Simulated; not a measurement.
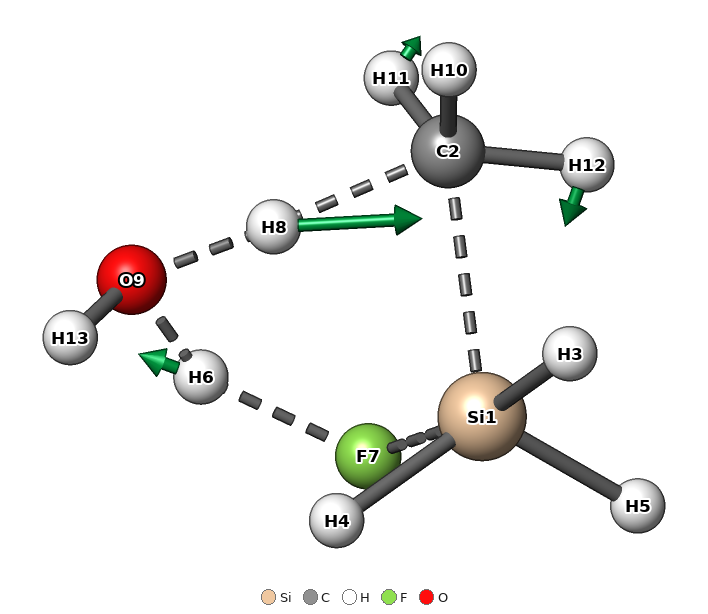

The arrows show one normal mode. Broken sticks mark bonds that form or break. Harmonic vibrations computed with RKS PBE0-D4/def2-TZVP at a stationary point of the same level. It is a saddle point of order 1.

At what wavenumber does it lie?

Answer. 1083i cm⁻¹; it is mode 1 of 33 counted from the lowest. It is the reaction coordinate: Si1–F7 forms (1.84 Å), C2–H8 forms (1.44 Å), H6–O9 forms (1.04 Å), Si1–C2 breaks (2.06 Å), H6–F7 breaks (1.42 Å), H8–O9 breaks (1.21 Å), or the reverse.

The PBE0-D4/def2-TZVP vibrational analysis behind this (13 atoms in its input) took 85 s of wall time on 8 threads of Arm Neoverse V2. The host was shared, so the time is rough. The program was a development build.
